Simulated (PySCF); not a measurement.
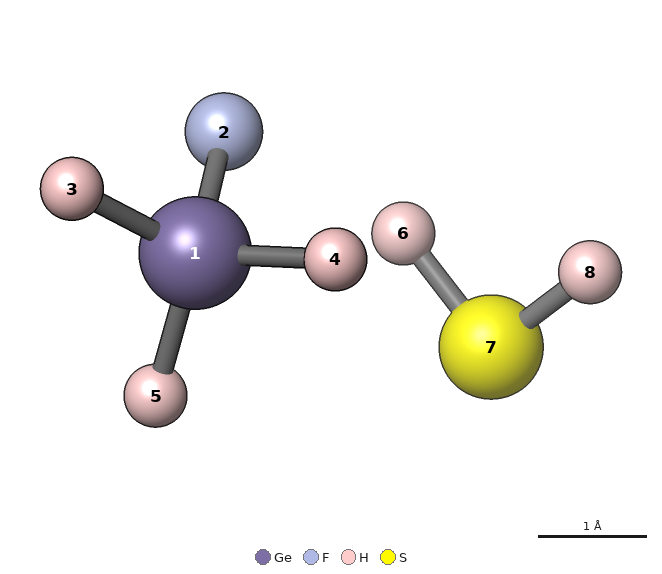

The geometry was computed by an optimisation with PBE0-D4/def2-TZVP. No frequency run is at hand to confirm it as a minimum.

Q: Describe the coordination of atom 7.

A: S7 has 2 neighbours (H6 at 1.34, H8 at 1.34 Å); the arrangement is bent.

Q: What is the geometry at Ge1?

A: Ge1 has 4 neighbours (F2 at 1.75, H3 at 1.53, H4 at 1.53, H5 at 1.53 Å); the arrangement is tetrahedral.

Cost: the PBE0-D4/def2-TZVP run behind this (8 atoms in its input) took 2.3 min of wall time on 4 threads of Arm Neoverse V2. The host was shared, so the time is rough.
